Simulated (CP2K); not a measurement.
# C 1s spectrum of aminoacetylene

The C K edge of one free molecule of aminoacetylene (C₂H₃N), computed by linear-response time-dependent DFT in CP2K (PBE with 45 % exact exchange, aug-cc-pVTZ basis) at a relaxed geometry; the core level is corrected by the GW2X method. Each line is drawn as a Gaussian of 0.4 eV full width. Dashed lines mark the ionisation thresholds.

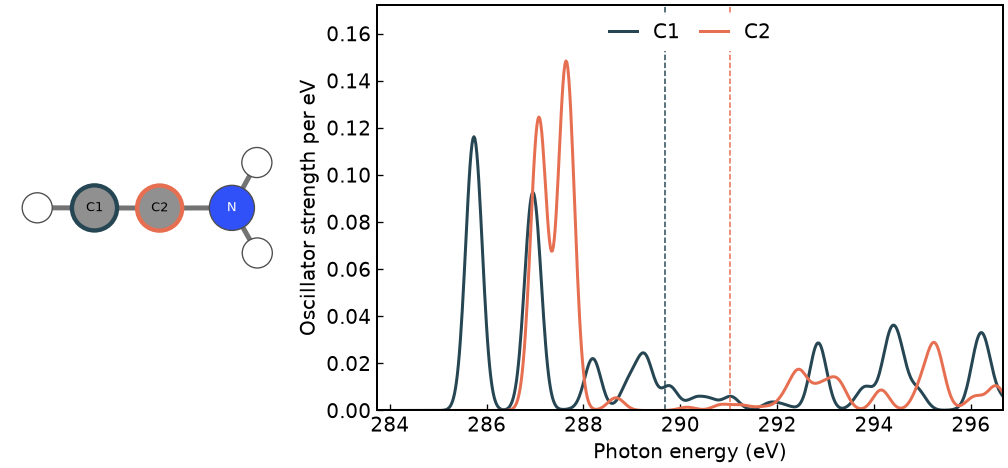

The first maxima lie at 285.7 eV for C1 (bonded to C and H) and 287.1 eV for C2 (bonded to C and N). The level of C2 is the deepest: its ionisation energy, 291.0 eV, exceeds that of C1 by 1.4 eV. C 1s lines computed in this way lie anywhere from about right to 2.5 eV too high, depending on the molecule; vibrations are left out. Lines above the threshold stand for a continuum and depend on the basis set.

Run time: 33 s on 2 threads of Arm Neoverse V1, shared host (CP2K, core-level spectrum, PBEh(45%), all-electron, C2H3N, 6 atoms, basis aug-cc-pVTZ).
